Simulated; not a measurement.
# CH6BCl: the cost of one run

Method: RKS PBE/def2-TZVP.

### 1 The starting structure

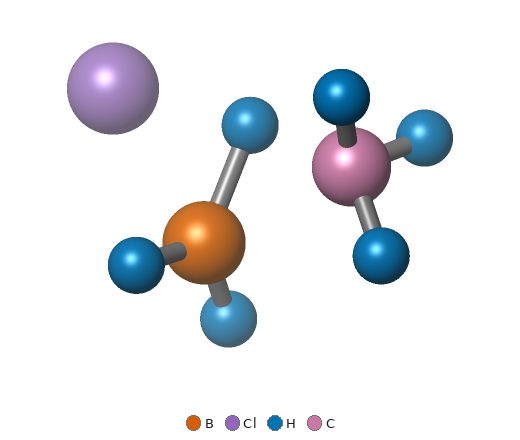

The starting structure, seen from a chosen angle (boron orange, chlorine purple, hydrogen blue, carbon pink).

As a file:

```xyz
9

B    -0.5042   -0.0287   -0.7736
Cl    1.0394    1.1113   -1.7892
H    -0.5261   -1.0680   -1.3017
H    -1.4376    0.6696   -0.7575
H     0.6459    0.3900   -0.2346
C     0.1820   -0.1935    0.9450
H     0.2094    0.6996    1.5598
H     1.0682   -0.7985    1.1081
H    -0.6771   -0.7818    1.2438
```

### 2 A restrained relaxation towards end A

Springs on the bonds that form and break draw the guess towards this end; the thresholds are loose.

The input, input.yaml:

```yaml
crystal:
  periodic: [false, false, false]
  atoms:
    - { symbol: B, position_ang: [-0.5042, -0.0287, -0.7736] }
    - { symbol: Cl, position_ang: [1.0394, 1.1113, -1.7892] }
    - { symbol: H, position_ang: [-0.5261, -1.068, -1.3017] }
    - { symbol: H, position_ang: [-1.4376, 0.6696, -0.7575] }
    - { symbol: H, position_ang: [0.6459, 0.39, -0.2346] }
    - { symbol: C, position_ang: [0.182, -0.1935, 0.945] }
    - { symbol: H, position_ang: [0.2094, 0.6996, 1.5598] }
    - { symbol: H, position_ang: [1.0682, -0.7985, 1.1081] }
    - { symbol: H, position_ang: [-0.6771, -0.7818, 1.2438] }
basis:
  gaussian: { orbitals: def2-TZVP }
hamiltonian:
  xc: pbe
relax:
  f_tol: 0.15
  max_steps: 25
  restrain:
    - { distance: [0, 5], at: 2.9, k: 30.0 }
    - { distance: [4, 1], at: 2.63, k: 30.0 }
    - { distance: [0, 1], at: 1.86, k: 30.0 }
    - { distance: [4, 5], at: 1.07, k: 30.0 }
```

Launch:

```
$ dft run input.yaml --threads 4 --pin off --max-ram 5120MiB --backend cpu --events-out ev --progress --plain --runs-dir out
```

Q: Estimate wall time and peak memory on 4 threads of Arm Neoverse N1, shared host.

About 14 s, with a peak of 0.21 GiB.
